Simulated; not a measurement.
Geometry relaxation, with input and output: BNH5SCl

BNH5SCl, computed with RKS PBE-D4/6-31G*.

The input holds or restrains some coordinates. It belongs to a series of runs on one base structure; here: pulled along the bonds that form and break, towards end B. Figures and captions count atoms from 1; the log counts them from 0 in places.

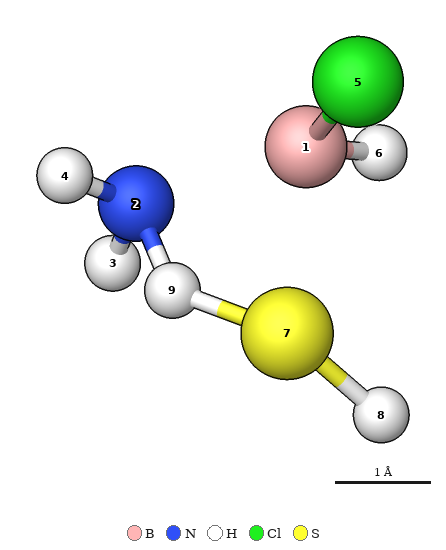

**Figure 1.** The structure as given in the input (ball-and-stick view, seen at a tilt; atoms are numbered from 1 in the order of the input). Bond lengths as drawn: B–Cl 1.86 Å, B–H 1.19 Å, H–N 1.06 to 1.15 Å and H–S 1.40 to 1.42 Å.

The input:
```yaml
crystal:
  periodic: [false, false, false]
  atoms:
    - { symbol: B, position_ang: [0.0, 0.0, 0.0] }
    - { symbol: "N", position_ang: [0.0, 0.0, 1.9] }
    - { symbol: H, position_ang: [-0.877, -0.2713, 2.43] }
    - { symbol: H, position_ang: [0.877, 0.2713, 2.43] }
    - { symbol: Cl, position_ang: [1.6108, 0.0, -0.93] }
    - { symbol: H, position_ang: [-1.0305, 0.0, -0.595] }
    - { symbol: S, position_ang: [0.4606, -2.0266, 0.6906] }
    - { symbol: H, position_ang: [-0.4166, -2.9363, 0.0881] }
    - { symbol: H, position_ang: [0.2528, -1.1123, 1.7562] }
basis:
  gaussian: { orbitals: "6-31G*" }
hamiltonian:
  xc: pbe
  dispersion: d4
relax:
  f_tol: 0.15
  max_steps: 25
  restrain:
    - { distance: [0, 6], at: 1.89, k: 30.0 }
    - { distance: [8, 1], at: 1.06, k: 30.0 }
    - { distance: [0, 1], at: 2.75, k: 30.0 }
    - { distance: [8, 6], at: 2.6, k: 30.0 }
```

Machine: 1 thread of AMD EPYC (Zen 3), 32 GiB of memory available, shared host.

Command:
```bash
dft run input.yaml --threads 1 --pin off --max-ram 2048MiB --backend cpu --events-out ev --progress --plain --runs-dir out
```

What the program printed:
```
The last accepted step is kept in [file] (removed where the run ends without a failure and the disk answers)
Engine: dft, x86_64-unknown-linux-gnu
Functional definition: PBE
  parameter kappa = 0.804
  parameter beta = 0.06672455060314922
  exchange = pbe_x(kappa = kappa, mu = beta*pi^2/3)
  correlation = pbe_c(beta = beta)
990 factors; their error is unknown
mean field evaluation 1: about -25584.5969 eV, gradient 5.1e1 eV
mean field evaluation 2: about -25564.8411 eV, gradient 9.9e1 eV
mean field evaluation 4: about -25590.0164 eV, gradient 4.9e0 eV
mean field evaluation 8: about -25590.0861 eV, gradient 1.4e-1 eV
mean field evaluation 16: about -25590.0333 eV, gradient 2.9e-4 eV
mean field -25590.03327324 eV, -940.4163772442 hartree, gradient 1.9e-5 eV, S^2 0.000000; 0 other end points of the search recorded, 0 dependent functions left out
the calculation of the forces begins
reference -25590.03330165 eV, -940.4163782883 hartree; 25, 25 occupied and 53, 53 virtual orbitals, 990 factors
relax step   1: F+E_penalty+E_count = -25590.23821950 eV  Δ(F+E_penalty+E_count) = +0.000e0 eV  max|allowed force component| = 4.751e0 eV/Å  E_restraint = 33.21644779 eV  max|allowed force component, restraints' pulls added| = 3.407e1 eV/Å  Δτ_max = 0.0000 Å  (28 SCF iters, accepted)
  distance B 0 - S 6 = 2.1900 Å
  distance H 8 - N 1 = 1.1497 Å
  distance B 0 - N 1 = 1.9000 Å
  distance H 8 - S 6 = 1.4194 Å
these checks for a lower state are left out or cut short: starts, cluster_reference, orbital_swaps, neighbouring_geometries, increment
990 factors; their error is unknown
mean field -25591.02966125 eV, -940.4529938279 hartree, gradient 1.1e-5 eV, S^2 0.000000; 0 other end points of the search recorded, 0 dependent functions left out
[... from here on the field's lines of each further geometry are left out, up to the last ...]
relax step   2: F+E_penalty+E_count = -25591.23034812 eV  Δ(F+E_penalty+E_count) = -9.921e-1 eV  max|allowed force component| = 3.324e0 eV/Å  E_restraint = 15.84083759 eV  max|allowed force component, restraints' pulls added| = 2.199e1 eV/Å  Δτ_max = 0.1982 Å  (35 SCF iters, accepted)
relax step   3: F+E_penalty+E_count = -25591.41536849 eV  Δ(F+E_penalty+E_count) = -1.850e-1 eV  max|allowed force component| = 3.337e0 eV/Å  E_restraint = 4.94472489 eV  max|allowed force component, restraints' pulls added| = 1.212e1 eV/Å  Δτ_max = 0.1949 Å  (35 SCF iters, accepted)
relax step   4: F+E_penalty+E_count = -25592.05821840 eV  Δ(F+E_penalty+E_count) = -6.428e-1 eV  max|allowed force component| = 2.566e0 eV/Å  E_restraint = 0.62759841 eV  max|allowed force component, restraints' pulls added| = 4.571e0 eV/Å  Δτ_max = 0.1947 Å  (35 SCF iters, accepted)
relax step   5: F+E_penalty+E_count = -25593.19558927 eV  Δ(F+E_penalty+E_count) = -1.137e0 eV  max|allowed force component| = 2.484e0 eV/Å  E_restraint = 0.01840027 eV  max|allowed force component, restraints' pulls added| = 2.316e0 eV/Å  Δτ_max = 0.1949 Å  (34 SCF iters, accepted)
relax step   6: F+E_penalty+E_count = -25593.37853609 eV  Δ(F+E_penalty+E_count) = -1.829e-1 eV  max|allowed force component| = 2.811e0 eV/Å  E_restraint = 0.01211947 eV  max|allowed force component, restraints' pulls added| = 2.711e0 eV/Å  Δτ_max = 0.1913 Å  (33 SCF iters, accepted)
relax step   7: F+E_penalty+E_count = -25593.46682052 eV  Δ(F+E_penalty+E_count) = -8.828e-2 eV  max|allowed force component| = 1.005e0 eV/Å  E_restraint = 0.01313527 eV  max|allowed force component, restraints' pulls added| = 7.206e-1 eV/Å  Δτ_max = 0.1736 Å  (27 SCF iters, accepted)
relax step   8: F+E_penalty+E_count = -25593.53270645 eV  Δ(F+E_penalty+E_count) = -6.589e-2 eV  max|allowed force component| = 6.949e-1 eV/Å  E_restraint = 0.02054499 eV  max|allowed force component, restraints' pulls added| = 3.778e-1 eV/Å  Δτ_max = 0.2000 Å  (27 SCF iters, accepted)
relax step   9: F+E_penalty+E_count = -25593.52458105 eV  Δ(F+E_penalty+E_count) = +8.125e-3 eV  max|allowed force component| = 6.388e-1 eV/Å  E_restraint = 0.01539409 eV  max|allowed force component, restraints' pulls added| = 1.718e-1 eV/Å  Δτ_max = 0.1488 Å  (26 SCF iters, rejected (line search))
the calculation of the forces begins
reference -25593.35427983 eV, -940.5384219851 hartree; 25, 25 occupied and 53, 53 virtual orbitals, 990 factors
relax step  10: F+E_penalty+E_count = -25593.53711404 eV  Δ(F+E_penalty+E_count) = -4.408e-3 eV  max|allowed force component| = 6.250e-1 eV/Å  E_restraint = 0.01630458 eV  max|allowed force component, restraints' pulls added| = 1.951e-2 eV/Å  Δτ_max = 0.0491 Å  (29 SCF iters, accepted)
  distance B 0 - S 6 = 1.8666 Å
  distance H 8 - N 1 = 1.0419 Å
  distance B 0 - N 1 = 2.7375 Å
  distance H 8 - S 6 = 2.6074 Å
990 factors; their error is unknown
mean field evaluation 96: about -25593.4051 eV, gradient 3.2e-1 eV
```

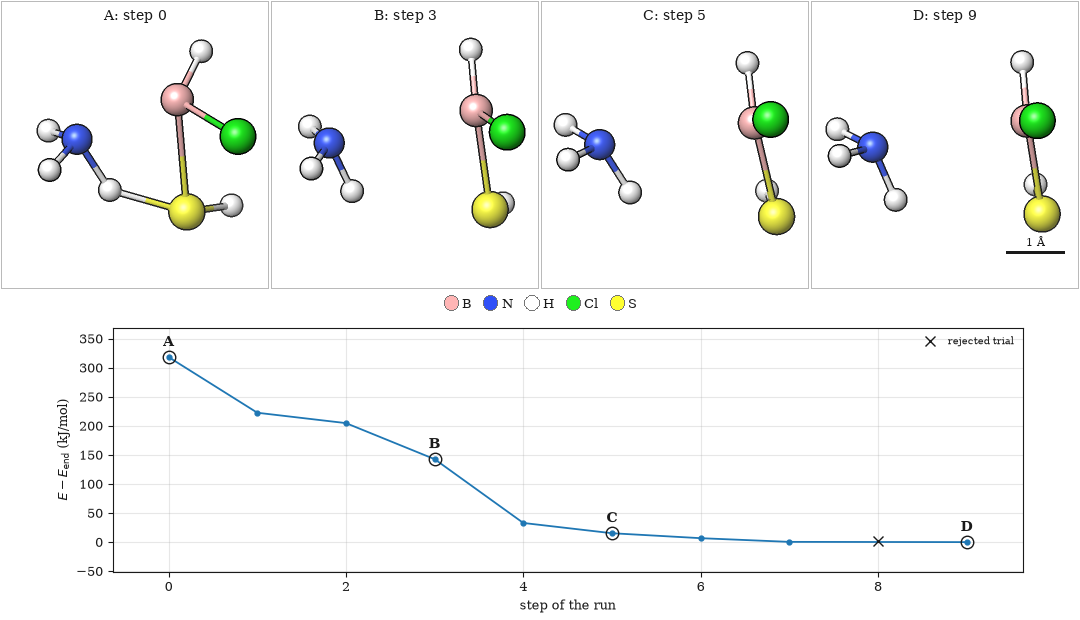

**Figure 2.** Frames of the restrained relaxation (ball-and-stick view, seen at a tilt) above the curves, on which the letters mark them (the first geometry is step 0 here and step 1 in the log).

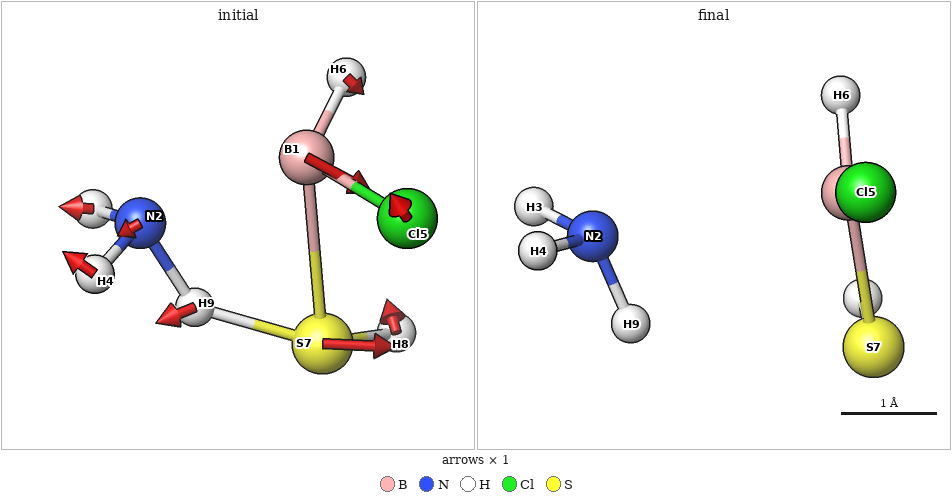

**Figure 3.** Before (left) and after (right) the restrained relaxation, at one scale (ball-and-stick view, seen at a tilt). The red arrows give the displacements, at true length. Over 9 geometry steps the energy falls by 318.3 kJ/mol. Largest force component: 4.8 eV/Å at the start, 0.62 eV/Å at the end. The line search rejected the trial step at point 8 (counted from 0) and went back. The atom that moves furthest after the best rigid fit is B1 (0.80 Å). Largest moves by element: B 0.80 Å, S 0.79 Å, H 0.47 Å, Cl 0.40 Å, N 0.29 Å. Distances before and after: S7–H9 1.419 → 2.607 Å, B1–S7 2.190 → 1.867 Å, N2–H9 1.150 → 1.042 Å, B1–Cl5 1.860 → 1.765 Å. Bonds break: S7–H9 (1.42 → 2.61 Å). Among the angles that change: Cl5–B1–S7 88.6° → 117.3°, H3–N2–H9 89.8° → 107.5°, B1–S7–H8 109.5° → 95.5°. (Atoms are counted from 1 in the order of the input.)

```
mean field -25593.35425060 eV, -940.5384209109 hartree, gradient 1.7e-5 eV, S^2 0.000000; 1 other end points of the search recorded, 0 dependent functions left out
the calculation of the forces begins
reference -25593.35427983 eV, -940.5384219851 hartree; 25, 25 occupied and 53, 53 virtual orbitals, 990 factors
Total energy: -25593.53714327 eV, -940.5451420925 hartree
Atom 0 at     0.197112    -0.610393    -0.484285 Å, force     0.082289    -0.595023     0.541629 eV/Å
Atom 1 at     0.011383    -0.034704     2.185535 Å, force     0.214781    -0.581650    -0.377513 eV/Å
Atom 2 at    -0.849308    -0.049240     2.742821 Å, force     0.009353     0.000637     0.013792 eV/Å
Atom 3 at     0.679127     0.579259     2.663532 Å, force     0.006336    -0.009136     0.000674 eV/Å
Atom 4 at     1.586951     0.400891    -0.884474 Å, force     0.013047     0.012477    -0.000702 eV/Å
Atom 5 at    -0.915955    -0.228604    -0.699946 Å, force     0.012509    -0.007747    -0.008513 eV/Å
Atom 6 at     0.535497    -2.384864    -0.014238 Å, force    -0.119077     0.557593    -0.369037 eV/Å
Atom 7 at    -0.772460    -2.748078     0.070161 Å, force     0.000896    -0.002127     0.008327 eV/Å
Atom 8 at     0.404751    -0.999466     2.190792 Å, force    -0.220132     0.624976     0.191343 eV/Å
Dipole moment:    -0.319188    -0.079757     0.587374 e Å
```

Trajectory as extended XYZ (Å, eV, eV/Å), 10 frames, from step=1 to step=10:
```
9
Properties=species:S:1:pos:R:3:forces:R:3 step=1 energy=-25590.23822
B     0.0000    0.0000    0.0000    1.6787  -3.3895   1.5766
N     0.0000    0.0000    1.9000    0.7254   1.3861  -0.0131
H    -0.8770   -0.2713    2.4300    0.9349   1.4942  -0.3135
H     0.8770    0.2713    2.4300   -1.6225   0.6860  -0.1467
Cl    1.6108    0.0000   -0.9300   -0.6179   1.9457   0.3047
H    -1.0305    0.0000   -0.5950   -0.2608   0.7034   0.2754
S     0.4606   -2.0266    0.6906   -0.3781  -4.7507  -4.6365
H    -0.4166   -2.9363    0.0881    0.4361   0.3150   0.4822
H     0.2528   -1.1123    1.7562   -0.8956   1.6097   2.4709
9
Properties=species:S:1:pos:R:3:forces:R:3 step=2 energy=-25591.23035
B     0.0238   -0.1166   -0.1204    1.5391  -3.3242   1.3942
N    -0.0004    0.0333    2.0368    0.2802  -1.5213  -2.8252
H    -0.8840   -0.2552    2.4548   -0.3126   1.6115   1.1642
H     0.8795    0.2889    2.4594   -0.2472   1.2101   1.3818
Cl    1.6256    0.0247   -0.9439   -0.3194   1.8957   0.0597
H    -1.0413    0.0074   -0.6026   -0.4304   0.7285   0.0322
S     0.4792   -2.0912    0.5042    0.1379  -0.6632  -0.8804
H    -0.4317   -2.9571    0.0749   -0.8537  -0.4166  -0.2753
H     0.2265   -1.0094    1.9066    0.2062   0.4794  -0.0512
9
Properties=species:S:1:pos:R:3:forces:R:3 step=3 energy=-25591.41537
B     0.0521   -0.2532   -0.2527    0.5351  -3.0979   1.1539
N    -0.0065    0.0485    2.1447   -0.0340  -1.0745  -3.3366
H    -0.9008   -0.2298    2.4863   -1.2353   1.7969   1.8994
H     0.8823    0.3121    2.4918    0.3677   1.7566   2.0017
Cl    1.6334    0.0550   -0.9503    0.3275   1.9039  -0.2891
H    -1.0478    0.0188   -0.6044   -0.0524   0.5530   0.0181
S     0.5074   -2.1347    0.3163    0.8375   0.6868  -0.1246
H    -0.4596   -2.9689    0.0648   -1.6910  -0.7844  -0.2600
H     0.2166   -0.9232    2.0735    0.9449  -1.7404  -1.0627
9
Properties=species:S:1:pos:R:3:forces:R:3 step=4 energy=-25592.05822
B     0.0752   -0.4010   -0.3774   -0.1123  -1.9095   0.8265
N    -0.0130    0.0601    2.2112    0.4183  -2.3566  -2.5662
H    -0.9411   -0.1652    2.5418   -0.4295   1.9809   1.5769
H     0.8842    0.3761    2.5465   -0.5837   1.5534   1.5674
Cl    1.6464    0.1197   -0.9589    0.2785   1.5216  -0.2562
H    -1.0395    0.0288   -0.6004    0.5749   0.0095   0.0343
S     0.5504   -2.1806    0.1355    0.1033   0.0833  -0.3503
H    -0.5172   -2.9864    0.0662   -0.8594  -0.0196   0.1002
H     0.2316   -0.9266    2.2054    0.6100  -0.8631  -0.9327
9
Properties=species:S:1:pos:R:3:forces:R:3 step=5 energy=-25593.19559
B     0.1185   -0.5401   -0.4789    0.6469  -0.3606   0.7524
N     0.0097   -0.0238    2.2093    0.1477  -2.4844  -1.2269
H    -0.9442   -0.0124    2.5969    0.6950   0.9479   0.5255
H     0.8048    0.4848    2.5941   -0.6995   0.5570   0.6627
Cl    1.6405    0.3136   -0.9406   -0.6109   0.0955   0.0609
H    -0.9729   -0.0301   -0.5953    0.3229  -0.2940  -0.1075
S     0.5769   -2.2858   -0.0200   -0.7017  -0.1346  -0.3855
H    -0.6387   -2.9388    0.1389    0.3576   0.5521  -0.0845
H     0.2825   -1.0426    2.2654   -0.1581   1.1212  -0.1971
9
Properties=species:S:1:pos:R:3:forces:R:3 step=6 energy=-25593.37854
B     0.1941   -0.6241   -0.4275    0.6702  -0.1895  -0.1012
N    -0.0220    0.0068    2.2232    2.8113  -0.8861  -1.9553
H    -0.8417    0.0517    2.7410   -2.2243   0.0016   1.3996
H     0.7204    0.5284    2.7153   -0.2258  -0.3155  -0.2138
Cl    1.5809    0.3967   -0.9471   -0.3557  -0.3240   0.2881
H    -0.8982   -0.1826   -0.6163   -0.1318  -0.1862   0.1295
S     0.5941   -2.4191   -0.0829   -1.0070   0.5678  -0.0443
H    -0.7271   -2.8404    0.0832    0.7421   0.2593  -0.0941
H     0.2767   -0.9926    2.0809   -0.2790   1.0725   0.5916
9
Properties=species:S:1:pos:R:3:forces:R:3 step=7 energy=-25593.46682
B     0.1506   -0.6264   -0.4961    0.8257  -0.2212   0.8624
N     0.0689   -0.0271    2.1729    0.5936  -0.7538  -0.5225
H    -0.8695    0.0291    2.5716    0.0253  -0.1412   0.2267
H     0.7186    0.5485    2.7279   -0.2451  -0.1402  -0.1177
Cl    1.5638    0.4400   -0.7799   -0.3840  -0.3427  -0.1714
H    -0.9538   -0.2104   -0.6711   -0.0833  -0.0959  -0.1018
S     0.5437   -2.3996   -0.0449   -0.5832   0.5770  -0.3597
H    -0.7604   -2.8094    0.1148    0.3327   0.1128  -0.1080
H     0.4151   -1.0199    2.1748   -0.4816   1.0052   0.2920
9
Properties=species:S:1:pos:R:3:forces:R:3 step=8 energy=-25593.53271
B     0.2156   -0.6090   -0.4816   -0.2891  -0.6949   0.6729
N     0.0069   -0.0422    2.1849    0.1917  -0.6146  -0.5327
H    -0.8526   -0.0781    2.7395   -0.0132   0.0192   0.0612
H     0.6535    0.6088    2.6338    0.0776   0.0468   0.1116
Cl    1.5959    0.3927   -0.8910    0.1710   0.1091  -0.0417
H    -0.9074   -0.2271   -0.6517    0.0824   0.0265  -0.0954
S     0.5220   -2.3865   -0.0088    0.0004   0.4651  -0.4076
H    -0.7892   -2.7422    0.0501   -0.0015   0.0373   0.0252
H     0.4324   -0.9916    2.1946   -0.2193   0.6056   0.2066
9
Properties=species:S:1:pos:R:3:forces:R:3 step=9 energy=-25593.52458 accepted=F
B     0.1762   -0.6050   -0.4805    0.2927  -0.6204   0.3829
N     0.0460   -0.0290    2.1941    0.1296  -0.5862  -0.3780
H    -0.8493    0.0197    2.6909    0.0044  -0.0059   0.0482
H     0.7281    0.5217    2.7287   -0.0301  -0.0318  -0.0578
Cl    1.5532    0.4299   -0.8728   -0.0187   0.0172  -0.0056
H    -0.9353   -0.2692   -0.7682   -0.0301   0.0498   0.1257
S     0.5521   -2.3747   -0.0180   -0.1863   0.5908  -0.2789
H    -0.7514   -2.7457    0.0924   -0.0048  -0.0523  -0.0227
H     0.3576   -1.0229    2.2034   -0.1567   0.6388   0.1862
9
Properties=species:S:1:pos:R:3:forces:R:3 step=10 energy=-25593.53711
B     0.1971   -0.6104   -0.4843    0.0823  -0.5950   0.5416
N     0.0114   -0.0347    2.1855    0.2148  -0.5817  -0.3775
H    -0.8493   -0.0492    2.7428    0.0094   0.0006   0.0138
H     0.6791    0.5793    2.6635    0.0063  -0.0091   0.0007
Cl    1.5870    0.4009   -0.8845    0.0130   0.0125  -0.0007
H    -0.9160   -0.2286   -0.6999    0.0125  -0.0077  -0.0085
S     0.5355   -2.3849   -0.0142   -0.1191   0.5576  -0.3690
H    -0.7725   -2.7481    0.0702    0.0009  -0.0021   0.0083
H     0.4048   -0.9995    2.1908   -0.2201   0.6250   0.1913
```

Key numbers:

```tsv
quantity	value
outcome	converged under the restraints of the input
total energy	−25593.5371 eV
mean-field energy	−25593.3543 eV
largest force (length of the vector) at the end, held atoms and coordinates included	0.809 eV/Å
wall time	23 s
peak memory	0.16 GiB
```
